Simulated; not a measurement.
Single-point calculation of BN

The run: single-point calculation of BN (Pmma, 4 atoms in the cell). Method and program: DFT r2SCAN, scalar-relativistic, plane waves, PAW, no spin polarisation.

The structure was built on a prototype by a generator; it need not be a known phase. It belongs to a series of runs on one base structure; here: AuCd (B19) type (Pmma, No. 51). Figures and captions count atoms from 1; the log counts them from 0 in places.

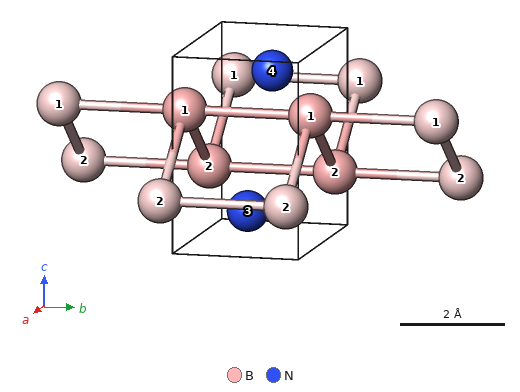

**Figure 1.** The structure (ball-and-stick view of the cell of the calculation, seen slightly off an axis; neighbours outside the cell are drawn fainter; atoms are numbered from 1 in the order of the input).

Input file:
```yaml
crystal:
  lattice:
    - [3.7900769112, 0.0, 0.0]
    - [0.0, 2.5081391324, 0.0]
    - [0.0, 0.0, 3.8697003757]
  atoms:
    - { symbol: B, position: [0.75, 0.0, 0.687] }
    - { symbol: B, position: [0.25, 0.0, 0.313] }
    - { symbol: "N", position: [0.75, 0.5, 0.188] }
    - { symbol: "N", position: [0.25, 0.5, 0.812] }
basis:
  ecutwfc: 500
kpoints:
  mp_grid: { grid: [6, 8, 6] }
hamiltonian:
  xc: r2scan
scf:
  occupations: { method: gaussian, width: 0.1 }
  lower_state_search: "off"
output:
  forces: true
  stress: true
  eigenvalues: true
```

Command:
```bash
dft run input.yaml --threads 1 --pin off --max-ram 3072MiB --backend cpu --events-out ev --progress --plain --runs-dir out
```

Log:
```
Engine: dft, aarch64-unknown-linux-gnu
Pseudopotentials: kind: paw
Pseudopotential: B, paw, valence charge 3, recommended cutoff 500 eV (meta_gga), B.paw
Pseudopotential: N, paw, valence charge 5, recommended cutoff 500 eV (meta_gga), N.paw
Functional definition: r2SCAN
  parameter k0 = 0.174
  parameter k1 = 0.065
  parameter a1 = 4.9479
  exchange = r2scan_x(k0 = k0, k1 = k1, a1 = a1)
  correlation = r2scan_c
Crystal: 4 atoms, lattice volume = 36.786 Å³
Basis set: ecut = 500 eV, 939 PW (Γ), exchange–correlation on 120×80×120 points (64 copies of the dense FFT grid, shifted against one another)
Bands: 12, of which v1, the nominal top of the filled ones, is band 8 counted from 1 (7 counted from 0)
Symmetry: 8 space group operations
Space group: Pmma (ITA 51), of the structure as read, at distance tolerance 3.3e-5 Å
k-points: 80 of 288
Non-local potential: B, projectors of the file, l = 0: 2, l = 1: 2, l = 2: 1
Non-local potential: N, projectors of the file, l = 0: 2, l = 1: 2, l = 2: 1
PAW form: soft (Blöchl's): semilocal exchange-correlation on the pseudo side does not see the compensation charge
PAW frozen core: B, regenerated for the run's functional (the file was generated under x = pbe(κ = 0.804, μ = 0.2195149727645171), c = pbe(β = 0.06672455060314922))
PAW frozen core: N, regenerated for the run's functional (the file was generated under x = pbe(κ = 0.804, μ = 0.2195149727645171), c = pbe(β = 0.06672455060314922))
PAW one-centre angular grid: B, 302 points (default); XC on 160 Gauss nodes
PAW one-centre angular grid: N, 302 points (default); XC on 160 Gauss nodes
Initial density: superposition of atomic densities (neutral atoms: chi_scale 0, normalization atom), corrected by the library's trained network
Initial wavefunctions: pseudopotential atomic-orbital guess
Functional: x = r2scan, c = r2scan; τ floored in thin density (d = 2e-4 eV/Å³)
SCF iter   1: F=-1069.205112 eV  HF=-1069.187715 eV  |F-HF|=1.74e-2  |Δ(HF+E_count)|=         —  Δρ=1.00e-2  dr2=4.20e-2  dr2_τ=1.11e-2  ethr=1.77e-3  ⟨swp⟩=5.0  Hψ=5317  notcnv=0
preconditioner: auto → none  [metal: Δε(μ)=0.009 eV  Ē_g=9.245 eV  σ=0.100 eV  W_gap=0.05  n_scr=8 (ndim 8)  ℏωp=24.5 eV  f_vac=0.000  D(μ)=2.75/eV (n_scr^D=34)  sad-step TF]
SCF iter   2: F=-1069.225725 eV  HF=-1069.225951 eV  |F-HF|=2.26e-4  |Δ(HF+E_count)|=   3.82e-2  Δρ=5.46e-3  dr2=4.89e-3  dr2_τ=9.35e-4  ethr=2.62e-4  ⟨swp⟩=3.0  Hψ=2831  notcnv=0  defer=12
SCF iter   3: F=-1069.224349 eV  HF=-1069.226761 eV  |F-HF|=2.41e-3  |Δ(HF+E_count)|=   8.10e-4  Δρ=2.56e-3  dr2=3.48e-3  dr2_τ=2.89e-4  ethr=3.06e-5  ⟨swp⟩=2.7  Hψ=1945  notcnv=0  defer=12
SCF iter   4: F=-1069.226303 eV  HF=-1069.226410 eV  |F-HF|=1.08e-4  |Δ(HF+E_count)|=   3.51e-4  Δρ=6.65e-4  dr2=1.62e-4  dr2_τ=1.54e-5  ethr=2.17e-5  ⟨swp⟩=2.4  Hψ=1688  notcnv=0  defer=12
SCF iter   5: F=-1069.226401 eV  HF=-1069.226400 eV  |F-HF|=1.70e-6  |Δ(HF+E_count)|=   1.06e-5  Δρ=1.03e-4  dr2=1.99e-6  dr2_τ=3.81e-7  ethr=1.01e-6  ⟨swp⟩=2.5  Hψ=1758  notcnv=0  defer=12
SCF iter   6: F=-1069.226401 eV  HF=-1069.226402 eV  |F-HF|=2.79e-7  |Δ(HF+E_count)|=   1.95e-6  Δρ=5.16e-5  dr2=9.59e-7  dr2_τ=4.21e-8  ethr=1.25e-8  ⟨swp⟩=2.1  Hψ=1500  notcnv=0  defer=12
SCF iter   7: F=-1069.226402 eV  HF=-1069.226402 eV  |F-HF|=1.01e-7  |Δ(HF+E_count)|=   2.44e-7  Δρ=2.65e-5  dr2=2.50e-7  dr2_τ=1.62e-8  ethr=5.99e-9  ⟨swp⟩=2.0  Hψ=1415  notcnv=0  defer=12
SCF iter   8: F=-1069.226402 eV  HF=-1069.226402 eV  |F-HF|=6.26e-9  |Δ(HF+E_count)|=   4.00e-8  Δρ=7.22e-6  dr2=1.88e-8  dr2_τ=1.12e-9  ethr=6.25e-10  ⟨swp⟩=4.3  Hψ=2989  notcnv=0
SCF 1 converged in 8 iterations: F = -1069.226402 eV  dr2 = 1.88e-8
  greatest PAW one-centre occupation: 0.859 electrons in one spin orbital (limit 2), on the N atom at site 3 (counted from 0), in its partial waves of l = 0
```

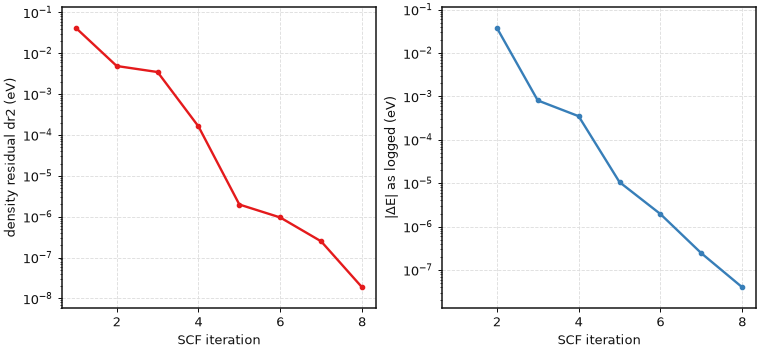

**Figure 2.** Convergence of the self-consistent field: density residual dr2 and size of the energy change against the SCF iteration. The residual falls at every step.

```
SCF converged after 8 iterations
Free energy (F): -1069.226402 eV
Harris-Foulkes:  -1069.226402 eV  (|F-HF|=6.26e-9)
Internal energy: -1069.213426 eV  (E = F + TS)
E sigma→0 (E₀):  -1069.219914 eV
Entropy (-TS):   -0.012976 eV (-3.244 meV/atom)
Fermi energy:    6.750150 eV
--- Per-component energies (eV) ---
  E_band       = -0.204051
  E_kinetic    = 307.942733
  E_local      = -350.692337  (includes V_loc(G=0)·N_el)
  E_nonlocal   = 118.978673
  E_hartree    = 90.279875
  E_xc         = -167.222316
  E_vxc        = -232.839918  (∫ρ·V_xc dr)
  E_paw        = -412.417957  (= ΣΔE_a)
  E_vpaw       = -38.198112  (= ΣTr[D̂ρ^β])
  E_aug_tail   = 0.000025  (compensation charges beyond the density's cutoff)
  E_vtau       = 14.047609  (kinetic-family band-sum trace: ∫τ·v_τ [+ j·A + Jᵃ·Aᵃ] dr)
  E_ewald      = -655.986108
  E_core_change = -0.096013  (= ΣΔE_core)
  E_smearing   = -0.012976  (= −TS)
  E_closure    = -0.000000  (closes the sum)
  Σ components = -1069.226402   (vs F -1069.226402, Δ=0.00e0)
--- Forces (eV/Å), atoms counted from 1 ---
  atom   1  B      0.00000000     0.00000000     0.09878473
  atom   2  B      0.00000000     0.00000000    -0.09878473
  atom   3  N      0.00000000     0.00000000     1.30570290
  atom   4  N      0.00000000     0.00000000    -1.30570290
  max |Σ_I F_I| component: 0.00e0 eV/Å
--- Stress (GPa, compression-positive) ---
      -34.752415       0.000000       0.000000
        0.000000     -29.219533       0.000000
        0.000000       0.000000     -42.927439
  P = ⅓ Tr σ = -35.6331 GPa (-356.331 kbar)
--- Band table (eV; the first three rows and the last of 80) ---
  k-point 0: bands = ["-11.1810", "-7.0865", "-0.4442", "0.1489", "1.8999", "4.4031", "5.4087", "5.4633", "6.4069", "8.2621", "10.8885", "13.3262"]
  k-point 1: bands = ["-10.9943", "-7.4182", "-0.9751", "0.3741", "2.8968", "3.4578", "4.7812", "6.5359", "6.9494", "8.1916", "11.2587", "12.7245"]
  k-point 2: bands = ["-10.4775", "-8.2360", "-1.2986", "1.0307", "1.7457", "3.4790", "5.7864", "6.8721", "7.9670", "8.8405", "11.0844", "11.8249"]
  k-point 79: bands = ["-6.7531", "-6.7531", "0.4702", "0.4702", "0.5317", "0.5317", "3.3366", "3.3366", "7.7006", "7.7006", "11.6673", "11.6673"]
```

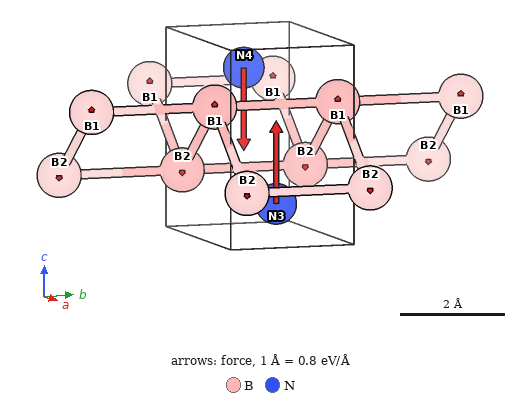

**Figure 3.** Forces on the atoms as red arrows (ball-and-stick view of the cell of the calculation, seen slightly off an axis; neighbours outside the cell are drawn fainter; atoms are numbered from 1 in the order of the input). The largest act on N3, N4 (1.31 eV/Å). The geometry is not a stationary point of this energy.

Summary:

- outcome: converged
- space group (tolerance 0.01 Å): Pmma (51)
- electrons treated: 16
- free energy: −1069.2264 eV
- Fermi energy: 6.750 eV
- gap on the k-point mesh: none (metallic)
- pressure: −35.63 GPa
- largest force (length of the vector): 1.306 eV/Å
- hardware: 1 thread of Arm Neoverse V2, 24 GiB of memory available, shared host
- wall time: 6.5 s
- peak memory: 0.39 GiB

Notes:

The cell is under a tension of 36 GPa at this level, so it is not at its equilibrium volume.
